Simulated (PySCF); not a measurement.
## Electronic structure of C4H5F in real space

```yaml
atoms:
  - { symbol: F, position_ang: [2.1666, -0.9882, -0.4634] }
  - { symbol: C, position_ang: [1.4538, 0.0385, 0.1108] }
  - { symbol: C, position_ang: [0.0115, -0.1284, -0.0797] }
  - { symbol: C, position_ang: [-1.0361, -0.7555, -0.5241] }
  - { symbol: C, position_ang: [-1.3105, 0.5149, 0.2282] }
  - { symbol: H, position_ang: [1.7098, 0.0466, 1.1791] }
  - { symbol: H, position_ang: [1.8053, 0.9700, -0.3538] }
  - { symbol: H, position_ang: [-1.4773, -1.5675, -1.0446] }
  - { symbol: H, position_ang: [-1.6095, 1.4062, -0.3127] }
  - { symbol: H, position_ang: [-1.7047, 0.4682, 1.2376] }
```

Geometry: GFN2-xTB.

These are results of wB97X-D/def2-SVPD, SCF density, gas phase in PySCF, not measurements.

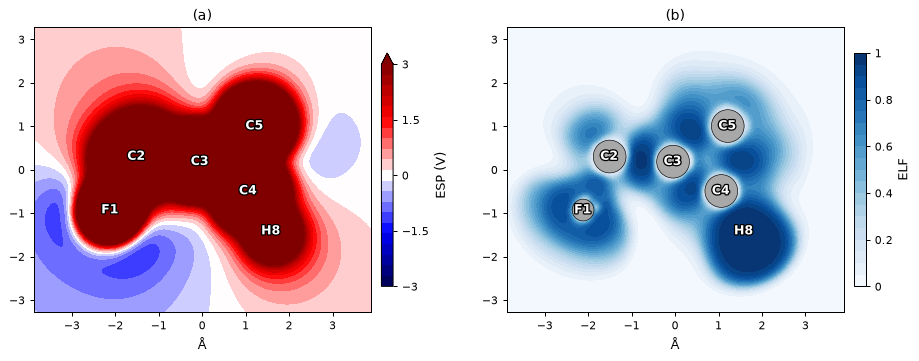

Figure 1. (a) electrostatic potential; (b) electron localisation function on the plane of atoms F1, C2 and C3. Grey discs cover the atomic cores in the ELF map.

Question: Interpret the plot.

Answer:
- The plane passes through F, C and H nuclei.
- C–C (1.30 Å): the ELF peaks at about 0.85 between the atoms: a short, multiple covalent bond.
- C–F (1.38 Å): the ELF peaks at about 0.85 between the atoms (a shared but strongly polarised pair).
- C–H (1.06 Å): the ELF climbs to about 1 towards the hydrogen, as it does in any bond to H: an ordinary covalent bond to hydrogen.
- C–C (1.46 Å): the ELF peaks at about 0.95 between the atoms (a shared electron pair).
- The ELF also peaks beside F1, away from the bonds: lone-pair regions.
- In this plane, outside the dense part of the molecule, the potential is most negative (−1.2 V) near F1.

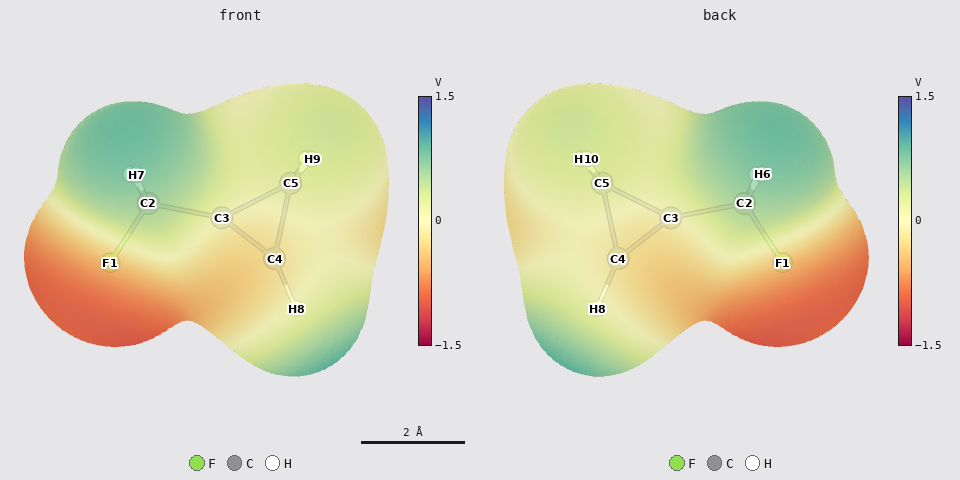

Figure 2. The molecular electrostatic potential painted on the density surface at 0.001 e/bohr³, seen from the front and from behind; the colour scale runs from red (negative) to blue (positive).

Question: Describe the electrostatic potential map.

Answer: The most negative region (about −1.0 V) lies over F1, the most positive (about +0.9 V) over H6, H7 and H8.

Question: What dipole moment does the calculation give?

Answer: Its dipole moment is 1.39 D.

Run time: the TDDFT wB97X-D/def2-SVPD run behind this (10 atoms in its input) needed 28 s of wall time on one thread of Arm Neoverse N1, with a peak memory of 0.56 GiB. The host was shared with other jobs, which can slow a run.
